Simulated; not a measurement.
**2H-CrSeTe monolayer in a perpendicular field**

What dipole does a perpendicular field induce in the 2H-CrSeTe monolayer, and does the gap follow? A positive field points along +c.

Calculated with an electronic-structure code; plane-wave DFT, PBE-D3(BJ), built-in PAW (set soft_1); PAW set soft_1.

## Step 1: The starting structure

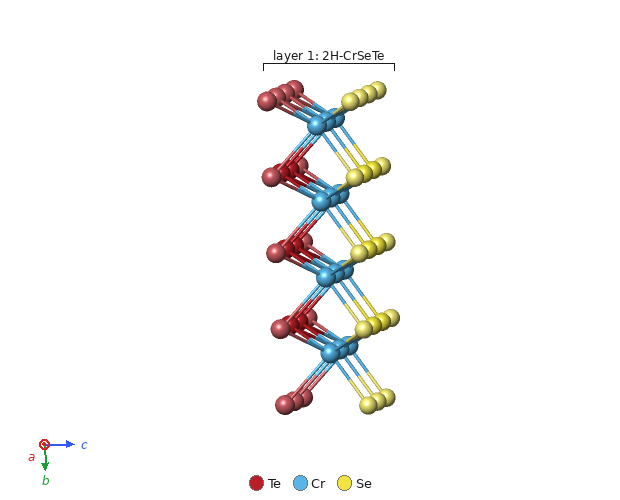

The starting structure, seen from the side, with the c axis across the page (tellurium red, chromium blue, selenium yellow). 2×3×1 cells are drawn. Some periodic images of atoms are drawn too.

The cell holds 3 atoms: 1 Te, 1 Cr and 1 Se. Cell: a = 3.450 Å, b = 3.450 Å, c = 37.412 Å, α = 90.0°, β = 90.0°, γ = 120.0°. Vacuum lies along c.

## Step 2: Relaxing the slab

The starting cell is a guess, so the in-plane lattice and the atoms are relaxed first, with the slab cut off from its images along the normal.

input.yaml

```yaml
crystal:
  lattice:
    - [3.45, 0.0, 0.0]
    - [-1.725, 2.9877876431, 0.0]
    - [0.0, 0.0, 37.4116783408]
  atoms:
    - { symbol: Te, position: [0.3333333333, 0.6666666667, 0.4570765269] }
    - { symbol: Cr, position: [0.0, 0.0, 0.5038365676] }
    - { symbol: Se, position: [0.3333333333, 0.6666666667, 0.5429234731] }
  periodic: [true, true, false]
kpoints:
  mp_grid: { grid: [12, 12, 1] }
hamiltonian:
  xc: pbe
  dispersion: d3bj
  pseudopotentials: { kind: paw, paw: { folder: soft_1 } }
scf:
  occupations: { method: fermi_dirac, width: 0.05 }
  convergence: { dr2_threshold: 1.0e-09 }
relax:
  f_tol: 0.004
  max_steps: 90
  cell: {}
output:
  write_potential: true
  write_density: true
  volumetric_format: npy
```

Started as:

```console
$ dft run input.yaml --threads 2 --pin off --max-ram 3072MiB --backend cpu --events-out ev --progress --plain --runs-dir out
```

Numbers of over 12 decimals in the logs are rounded to 6 here.

The log of the run:

```text
Warning: relax.cell: scf.convergence.dr2_threshold = 1e-9 eV is looser than the 1.71872055839e-10 eV advised for a relaxation that steers and ends on the stress (1e-10 eV for each atom of the cell: 3, times the square of relax.cell.stress_2d_tol = 0.05 N/m over 13.2 Å (the atoms' height at the walk's start and 5 Å past either face), 3.785e-2 GPa, over a crystal's default 0.05). What an SCF threshold leaves in a stress goes as its square root, and in the free energy as the threshold itself, and one threshold admits the most on a small cell: [figures from the program's tests cut] Set scf.convergence.dr2_threshold to 1.71872055839e-10 eV or tighter. [rest of the remark cut]
Engine: dft, aarch64-unknown-linux-gnu
Pseudopotentials: kind: paw
Pseudopotential: Te, paw, valence charge 16, recommended cutoff 420 eV (normal), soft_1/Te.paw
Pseudopotential: Cr, paw, valence charge 14, recommended cutoff 420 eV (normal), soft_1/Cr.paw
Pseudopotential: Se, paw, valence charge 16, recommended cutoff 420 eV (normal), soft_1/Se.paw
Functional definition: PBE
  parameter kappa = 0.804
  parameter beta = 0.066725
  exchange = pbe_x(kappa = kappa, mu = beta*pi^2/3)
  correlation = pbe_c(beta = beta)
Crystal: 3 atoms, lattice volume = 385.635 Å³
Basis set: ecut = 420 eV, 7493 PW (Γ), exchange–correlation on 48×48×512 points (8 copies of the dense FFT grid, shifted against one another)
Bands: 28, of which v1, the nominal top of the filled ones, is band 23 counted from 1 (22 counted from 0)
Symmetry: 6 space group operations
Space group: P3m1 (ITA 156), of the structure as read, at distance tolerance 7.3e-5 Å
k-points: 19 of 144 (time reversal used)
Non-local potential: Te, projectors of the file, l = 0: 2, l = 1: 2, l = 2: 2, l = 3: 1
Non-local potential: Cr, projectors of the file, l = 0: 3, l = 1: 2, l = 2: 3, l = 3: 1
Non-local potential: Se, projectors of the file, l = 0: 2, l = 1: 2, l = 2: 3, l = 3: 1
PAW form: soft (Blöchl's): semilocal exchange-correlation on the pseudo side does not see the compensation charge
PAW one-centre angular grid: Te, 590 points (default); XC on 64 Gauss nodes
PAW one-centre angular grid: Cr, 590 points (default); XC on 64 Gauss nodes
PAW one-centre angular grid: Se, 590 points (default); XC on 64 Gauss nodes
Initial density: superposition of atomic densities (neutral atoms: chi_scale 0, normalization atom)
Initial wavefunctions: pseudopotential atomic-orbital guess
Functional: x = pbe(κ = 0.804, μ = 0.219515), c = pbe(β = 0.066725)
SCF iter   1: F=—  HF=-15830.923012 eV  |F-HF|=—  |Δ(HF+E_count)|=         —  Δρ=6.34e-2  dr2=1.92e1  ethr=3.10e-3  ⟨swp⟩=17.8  Hψ=4001  notcnv=0
preconditioner: auto → Resta (q_TF=auto, 1.914 Å⁻¹)  ε∞=2.0  [insulator: Δε(μ)=0.594 eV  Ē_g=7.861 eV  σ=0.050 eV  W_gap=0.99  n_scr=22 (ndim 8)  ℏωp=8.0 eV  f_vac=0.800  D(μ)=0.00/eV (n_scr^D=0)  ε∞_Penn≈2.0  vacuum switching on, ρ_ref=4.5e-3 e/Å³]
SCF iter   2: F=—  HF=-15849.299498 eV  |F-HF|=—  |Δ(HF+E_count)|=    1.84e1  Δρ=2.14e-1  dr2=2.55e2  ethr=3.10e-3  ⟨swp⟩=6.1  Hψ=1892  notcnv=0  recentre
preconditioner: auto → LDOS  [metal: Δε(μ)=0.044 eV  Ē_g=7.641 eV  σ=0.050 eV  W_gap=0.22  n_scr=22 (ndim 8)  ℏωp=8.0 eV  f_vac=0.802  D(μ)=3.58/eV (n_scr^D=14)  β→1.0]
SCF iter   3: F=—  HF=-15829.165857 eV  |F-HF|=—  |Δ(HF+E_count)|=    2.01e1  Δρ=3.36e-2  dr2=5.32e0  ethr=3.10e-3  ⟨swp⟩=5.4  Hψ=1677  notcnv=0  defer=5
SCF iter   4: F=—  HF=-15829.091304 eV  |F-HF|=—  |Δ(HF+E_count)|=   7.46e-2  Δρ=1.22e-2  dr2=7.49e0  ethr=3.10e-3  ⟨swp⟩=4.8  Hψ=1405  notcnv=0  defer=2
SCF iter   5: F=—  HF=-15828.567387 eV  |F-HF|=—  |Δ(HF+E_count)|=   5.24e-1  Δρ=1.01e-2  dr2=5.75e-1  ethr=3.10e-3  ⟨swp⟩=4.1  Hψ=1018  notcnv=0  defer=1
SCF iter   6: F=—  HF=-15828.535564 eV  |F-HF|=—  |Δ(HF+E_count)|=   3.18e-2  Δρ=2.18e-3  dr2=4.26e-2  ethr=1.25e-3  ⟨swp⟩=2.9  Hψ=869  notcnv=0  defer=1
SCF iter   7: F=—  HF=-15828.532714 eV  |F-HF|=—  |Δ(HF+E_count)|=   2.85e-3  Δρ=5.60e-4  dr2=1.31e-3  ethr=9.25e-5  ⟨swp⟩=2.7  Hψ=851  notcnv=0  defer=2
SCF iter   8: F=—  HF=-15828.533324 eV  |F-HF|=—  |Δ(HF+E_count)|=   6.09e-4  Δρ=4.32e-4  dr2=1.16e-3  ethr=2.86e-6  ⟨swp⟩=3.1  Hψ=941  notcnv=0  defer=2
SCF iter   9: F=—  HF=-15828.533315 eV  |F-HF|=—  |Δ(HF+E_count)|=   8.37e-6  Δρ=1.13e-4  dr2=7.68e-5  ethr=2.53e-6  ⟨swp⟩=1.6  Hψ=601  notcnv=0  defer=2
SCF iter  10: F=—  HF=-15828.533336 eV  |F-HF|=—  |Δ(HF+E_count)|=   2.01e-5  Δρ=2.06e-5  dr2=2.37e-6  ethr=1.67e-7  ⟨swp⟩=2.4  Hψ=745  notcnv=0  defer=2
SCF iter  11: F=—  HF=-15828.533334 eV  |F-HF|=—  |Δ(HF+E_count)|=   1.18e-6  Δρ=1.17e-5  dr2=8.43e-7  ethr=5.15e-9  ⟨swp⟩=3.8  Hψ=1070  notcnv=0  defer=2
SCF iter  12: F=—  HF=-15828.533335 eV  |F-HF|=—  |Δ(HF+E_count)|=   8.12e-7  Δρ=2.85e-6  dr2=6.15e-8  ethr=1.83e-9  ⟨swp⟩=1.8  Hψ=631  notcnv=0  defer=2
SCF iter  13: F=-15828.533335 eV  HF=-15828.533335 eV  |F-HF|=2.63e-9  |Δ(HF+E_count)|=   7.34e-8  Δρ=3.69e-7  dr2=4.75e-10  ethr=2.17e-12  ⟨swp⟩=13.3  Hψ=5088  notcnv=0
WARN: dispersion: an atom stands within reach of a switch of its C6 between two reference coordination numbers of its element: through that C6 alone, e_disp changes by 0.025 eV or more while the distances to its neighbours run over a stretch of 0.05 Å that contains this geometry (sites counted from 0 in the run's list of atoms or, in a supercell that it derives, in that cell's: here a list of 3) — site 1 (Cr): coordination number 6.243 (about 6.03 to 6.45 with every neighbour 0.05 Å farther or nearer), switch near 6.223 between the references 10.619 (weight 0.81) and 1.827 (weight 0.19), e_disp changing by some 0.19 eV. [rest of the remark cut]
SCF 1 converged in 13 iterations: F = -15828.533335 eV  dr2 = 4.75e-10
  greatest PAW one-centre occupation: 1.000 electrons in one spin orbital (limit 2), on the Cr atom at site 1 (counted from 0), in its partial waves of l = 0
relax step   1: F+E_penalty+E_count = -15828.53333528 eV  Δ(F+E_penalty+E_count) = +0.000e0 eV  max|allowed force component| = 1.483e0 eV/Å  Δτ_max = 0.0000 Å  P = +11.819 N/m  Ω = 385.635 Å³  fix = [c, alpha, beta]  reactions: c +0.000 N/m  (13 SCF iters, accepted)
Crystal: 3 atoms, lattice volume = 424.012 Å³
Basis set: ecut = 420 eV, 8165 PW (Γ), exchange–correlation on 48×48×512 points (8 copies of the dense FFT grid, shifted against one another)
Initial density: handed on by an earlier stage of this run
Initial wavefunctions: those handed on with the density
iter 1 solved again at ethr=6.67e-4 eV; its pass at ethr=3.10e-3 eV (dr2=3.07e-1 eV) is discarded
[...]
relax step  15: F+E_penalty+E_count = -15828.65468885 eV  Δ(F+E_penalty+E_count) = -9.741e-6 eV  max|allowed force component| = 2.451e-2 eV/Å  Δτ_max = 0.0001 Å  P = +0.021 N/m  Ω = 386.028 Å³  energy of the carried Pulay correction = -1.353e-5 eV  fix = [c, alpha, beta]  reactions: c +0.000 N/m  (5 SCF iters, accepted)
relax step  16: F+E_penalty+E_count = -15828.65469252 eV  Δ(F+E_penalty+E_count) = -3.675e-6 eV  max|allowed force component| = 2.411e-2 eV/Å  Δτ_max = 0.0002 Å  P = +0.011 N/m  Ω = 386.002 Å³  energy of the carried Pulay correction = -1.265e-5 eV  fix = [c, alpha, beta]  reactions: c +0.000 N/m  (6 SCF iters, accepted)
relax step  17: F+E_penalty+E_count = -15828.65469816 eV  Δ(F+E_penalty+E_count) = -5.636e-6 eV  max|allowed force component| = 2.206e-2 eV/Å  Δτ_max = 0.0005 Å  P = +0.012 N/m  Ω = 385.945 Å³  energy of the carried Pulay correction = -1.067e-5 eV  fix = [c, alpha, beta]  reactions: c +0.000 N/m  (8 SCF iters, accepted)
relax step  18: F+E_penalty+E_count = -15828.65470082 eV  Δ(F+E_penalty+E_count) = -2.662e-6 eV  max|allowed force component| = 2.036e-2 eV/Å  Δτ_max = 0.0001 Å  P = +0.013 N/m  Ω = 385.934 Å³  energy of the carried Pulay correction = -1.029e-5 eV  fix = [c, alpha, beta]  reactions: c +0.000 N/m  (5 SCF iters, accepted)
relax step  19: F+E_penalty+E_count = -15828.65471725 eV  Δ(F+E_penalty+E_count) = -1.642e-5 eV  max|allowed force component| = 6.651e-4 eV/Å  Δτ_max = 0.0012 Å  P = -0.002 N/m  Ω = 385.999 Å³  energy of the carried Pulay correction = -1.255e-5 eV  fix = [c, alpha, beta]  reactions: c -0.000 N/m  (8 SCF iters, accepted)
Initial wavefunctions: pseudopotential atomic-orbital guess (no wavefunctions were taken with the density)
iter 1 solved again at ethr=7.76e-6 eV; its pass at ethr=3.10e-3 eV (dr2=3.57e-3 eV) is discarded
SCF iter   1: F=—  HF=-15828.652100 eV  |F-HF|=—  |Δ(HF+E_count)|=         —  Δρ=7.45e-5  dr2=6.86e-7  ethr=7.76e-6  ⟨swp⟩=4.9  Hψ=5238  notcnv=0
eigensolver tolerance schedule: the retry pair's looser diagonalisation over-reported the residual by 5198.98 of it (diagonalisation noise at an unbounded share of the residual, at the tolerance the schedule requests for it); recorded, not acted on — ethr = c·dr2/N_el stays at c = 1.0e-1
preconditioner: auto → Resta (q_TF=auto, 1.914 Å⁻¹)  ε∞=2.4  [insulator: Δε(μ)=0.392 eV  Ē_g=6.714 eV  σ=0.050 eV  W_gap=0.96  n_scr=22 (ndim 8)  ℏωp=8.0 eV  f_vac=0.802  D(μ)=0.06/eV (n_scr^D=0)  ε∞_Penn≈2.4  vacuum switching on, ρ_ref=3.3e-3 e/Å³]
SCF iter   2: F=—  HF=-15828.653700 eV  |F-HF|=—  |Δ(HF+E_count)|=   1.60e-3  Δρ=3.99e-5  dr2=1.34e-6  ethr=1.49e-9  ⟨swp⟩=5.9  Hψ=1823  notcnv=0
SCF iter   3: F=—  HF=-15828.654117 eV  |F-HF|=—  |Δ(HF+E_count)|=   4.17e-4  Δρ=3.68e-5  dr2=4.45e-6  ethr=1.49e-9  ⟨swp⟩=3.1  Hψ=925  notcnv=0  recentre
SCF iter   4: F=—  HF=-15828.654381 eV  |F-HF|=—  |Δ(HF+E_count)|=   2.63e-4  Δρ=1.76e-5  dr2=1.90e-7  ethr=1.49e-9  ⟨swp⟩=2.9  Hψ=791  notcnv=0
SCF iter   5: F=—  HF=-15828.654663 eV  |F-HF|=—  |Δ(HF+E_count)|=   2.82e-4  Δρ=5.59e-6  dr2=1.23e-7  ethr=4.13e-10  ⟨swp⟩=3.2  Hψ=844  notcnv=0
SCF iter   6: F=—  HF=-15828.654729 eV  |F-HF|=—  |Δ(HF+E_count)|=   6.59e-5  Δρ=7.08e-7  dr2=1.06e-9  ethr=2.68e-10  ⟨swp⟩=2.7  Hψ=728  notcnv=0
SCF iter   7: F=-15828.654732 eV  HF=-15828.654731 eV  |F-HF|=7.91e-8  |Δ(HF+E_count)|=   2.86e-6  Δρ=1.66e-7  dr2=2.08e-10  ethr=2.17e-12  ⟨swp⟩=19.5  Hψ=4503  notcnv=0
WARN: dispersion: an atom stands within reach of a switch of its C6 between two reference coordination numbers of its element: through that C6 alone, e_disp changes by 0.025 eV or more while the distances to its neighbours run over a stretch of 0.05 Å that contains this geometry (sites counted from 0 in the run's list of atoms or, in a supercell that it derives, in that cell's: here a list of 3) — site 1 (Cr): coordination number 6.180 (about 5.95 to 6.41 with every neighbour 0.05 Å farther or nearer), switch near 6.223 between the references 1.827 (weight 0.95) and 10.619 (weight 0.05), e_disp changing by some 0.19 eV. [rest of the remark cut]
SCF 20 converged in 7 iterations: F = -15828.654732 eV  dr2 = 2.08e-10
relax step  20: F+E_penalty+E_count = -15828.65473151 eV  Δ(F+E_penalty+E_count) = -1.427e-5 eV  max|allowed force component| = 6.776e-4 eV/Å  Δτ_max = 0.0000 Å  P = -0.003 N/m  Ω = 385.999 Å³  fix = [c, alpha, beta]  reactions: c -0.000 N/m  stress off target by 3.43e-3 N/m on what of the cell is left free  SCF on the basis re-selected at this cell (its energy is not comparable with the rows above)  (7 SCF iters)
basis re-selected at this cell: Δ(F+E_penalty+E_count) = -1.427e-5 eV, ΔP = -0.001 N/m vs the last step (what re-selecting the basis moved, of the pressure what is left beyond the Pulay correction that the steps carried, after the strain that the cell walked since its last selection, with what the two solves' SCF thresholds leave and, on support functions, any second-order correction that the steps lacked; it is no m [...]
WARN: The output density's exchange-correlation potential varies sharply where the density is thin. Do not read a vacuum level from v_tot or v_xc, or from such a field of the output density. On a cell that repeats whose density bears no net charge and no dipole along the vacuum's axis use v_es (v_loc + v_h of the components); under efield.dipole_correction with no amplitude use v_es + v_field, which holds any externa [...]
SCF converged after 7 iterations
Free energy (F): -15828.654732 eV
Harris-Foulkes:  -15828.654731 eV  (|F-HF|=7.91e-8)
Internal energy: -15828.653852 eV  (E = F + TS)
E sigma→0 (E₀):  -15828.654292 eV
Entropy (-TS):   -0.000880 eV (-0.293 meV/atom)
Fermi energy:    -4.796935 eV
--- Per-component energies (eV) ---
  E_band       = -1554.703743
  E_kinetic    = 583.640035
  E_local      = -148055.088635  (includes V_loc(G=0)·N_el)
  E_nonlocal   = -244.701936
  E_hartree    = 73677.775245
  E_xc         = -322.060991
  E_vxc        = -337.922917  (∫ρ·V_xc dr)
  E_paw        = -8021.222634  (= ΣΔE_a)
  E_vpaw       = -856.179934  (= ΣTr[D̂ρ^β])
  E_aug_tail   = 0.000511  (compensation charges beyond the density's cutoff)
  E_ewald      = 66554.090077
  E_disp       = -1.085523  (pairwise vdW)
  E_smearing   = -0.000880  (= −TS)
  E_closure    = 0.000000  (closes the sum)
  Σ components = -15828.654732   (vs F -15828.654732, Δ=0.00e0)
--- Forces (eV/Å), atoms counted from 1 ---
  atom   1  Te     0.00000000    -0.00000000     0.00049037
  atom   2  Cr    -0.00000000     0.00000000     0.00018740
  atom   3  Se     0.00000000    -0.00000000    -0.00067758
  max |Σ_I F_I| component: 1.94e-7 eV/Å
--- 2D stress c σ (N/m, compression-positive) ---
       -0.003430       0.000000      -0.000000
        0.000000      -0.003430      -0.000000
       -0.000000      -0.000000      -0.000000
  P = ½ c Tr σ = -0.0034 N/m
--- Band table (eV; the first three rows and the last of 19) ---
  k-point 0: bands = [... 19 lower, -6.7229, -5.7790, -5.7790, -5.0028, -2.7741, -2.7741, -2.0380, -2.0380, ... 1 higher]
  k-point 1: bands = [... 19 lower, -6.6820, -5.8637, -5.8509, -5.0237, -3.0809, -2.8264, -2.6253, -2.1635, ... 1 higher]
  k-point 2: bands = [... 19 lower, -6.6760, -6.1199, -5.9976, -5.1528, -3.5990, -3.4339, -3.0934, -2.3196, ... 1 higher]
  k-point 18: bands = [... 19 lower, -8.1540, -8.1159, -6.3881, -5.1661, -4.6105, -3.6846, -3.6796, -2.3464, ... 1 higher]
  the weakly bound empty levels are not read free of the cell's end (no_gap_told)
--- Relaxed structure (19 steps of the walk, 13 accepted, 1 SCFs on fresh bases) ---
  F+E_penalty+E_count = -15828.65473151 eV   max|allowed force component| = 6.776e-4 eV/Å   (the final SCF, on the basis selected at the relaxed cell)
  cell:  # Å, volume = 385.9994 Å³
    - [3.451632, 0, 0]
    - [-1.725816, 2.989201, 0]
    - [0, 0, 37.4116783408]
  atoms:
    - { symbol: Te, position: [0.333333, 0.666667, 0.456113] }
    - { symbol: Cr, position: [0, -2.878355989888598e-17, 0.503768] }
    - { symbol: Se, position: [0.333333, 0.666667, 0.543956] }
```

Run time: 3.3 min. Hardware: 2 threads of Arm Neoverse V1, shared host; peak memory 0.65 GiB; 6.6 min of CPU time.

This run has no spin polarisation, although Cr can carry a moment.

The steps of the relaxation:

| step | energy less that of the first step (eV) | largest force component (eV/Å) | volume (Å³) |
| --- | --- | --- | --- |
| 1 | 0.0000 | 1.4827 | 385.63 |
| 2 | 0.6484 | 2.0967 | 424.01 |
| 3 | 0.0971 | 1.1577 | 404.31 |
| 4 | -0.0624 | 0.6668 | 393.86 |
| 5 | -0.1013 | 0.5915 | 389.70 |
| 6 | -0.0733 | 0.2161 | 361.89 |
| 7 | -0.0249 | 0.1117 | 376.02 |
| 8 | 0.0069 | 0.4138 | 383.10 |
| 9 | -0.1099 | 1.1678 | 386.48 |
| 10 | -0.1148 | 0.4762 | 387.67 |
| 11 | -0.1197 | 0.2772 | 386.85 |
| 12 | -0.1197 | 0.3957 | 385.44 |
| 13 | -0.1213 | 0.0770 | 386.24 |
| 14 | -0.1213 | 0.0425 | 385.99 |
| 15 | -0.1214 | 0.0245 | 386.03 |
| 16 | -0.1214 | 0.0241 | 386.00 |
| 17 | -0.1214 | 0.0221 | 385.94 |
| 18 | -0.1214 | 0.0204 | 385.93 |
| 19 | -0.1214 | 0.0007 | 386.00 |
| 20* | -0.1214 | 0.0007 | 386.00 |

Relaxation steps marked * repeat the geometry before them on a plane-wave basis chosen anew for their cell, so energy and pressure can jump there. Relaxation steps 2, 3, 6, 7, 8, 12 were tried and not accepted.

Forces are held to the 6 operations that the run works with; a distortion that breaks them can't arise in this run.

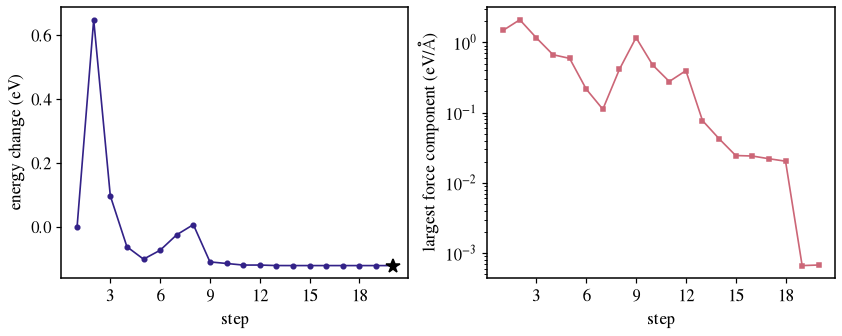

Energy and largest force along the relaxation. Stars mark steps on a basis chosen anew.

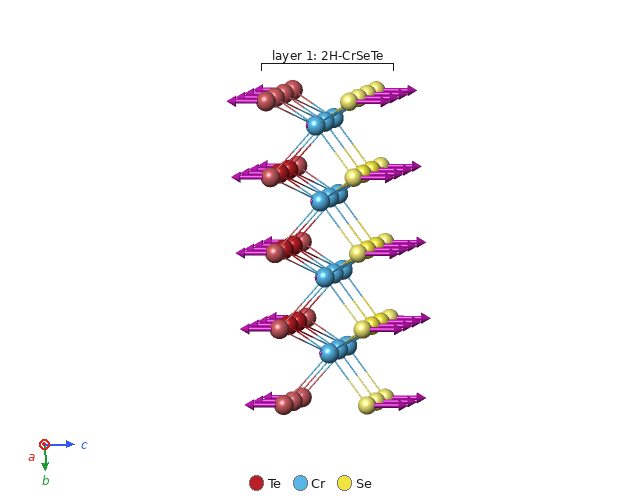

Displacements in the relaxation, exaggerated, measured against the changing cell; the longest in the cell stands for 0.04 Å. 2×3×1 cells are drawn. Some periodic images of atoms are drawn too.

| cell as run | before | after | change |
| --- | --- | --- | --- |
| a (Å) | 3.450 | 3.452 | +0.0 % |
| b (Å) | 3.450 | 3.452 | +0.0 % |

The atoms that moved most (Å, along periodic axes as changes of fractional coordinates times the final cell, across vacuum about the mean position):

| atom | dx | dy | dz | length |
| --- | --- | --- | --- | --- |
| Se3 | 0.000 | 0.000 | 0.039 | 0.039 |
| Te1 | 0.000 | 0.000 | -0.036 | 0.036 |

Final coordinates:

```
Te Cr Se
1.0
     3.45163    0.00000    0.00000
    -1.72582    2.98920    0.00000
     0.00000    0.00000   37.41168
Te Cr Se
1 1 1
Cartesian
  0.0000 1.9928 17.0640
  0.0000 0.0000 18.8468
  0.0000 1.9928 20.3503
```

Numbers from this step:

- energy at zero smearing: -15828.6543 eV

The lattice constant a goes from 3.450 to 3.452 Å.

(Continued in part 2 of 2.)

[Logs are printed without paths, hosts, clocks, repeated set-up lines and the standing remarks that a program may print on its own settings, such as how far it seeks lower states.]

[Hosts, paths, dates, database ids (printed as entryN), source tags and the programs' standing remarks are cut or masked in the printed files.]

[Maps of the electrostatic potential energy from the program leave out the sawtooth potential of an applied field or a dipole correction, so their vacuum need not be flat; planar profiles and work functions include it.]
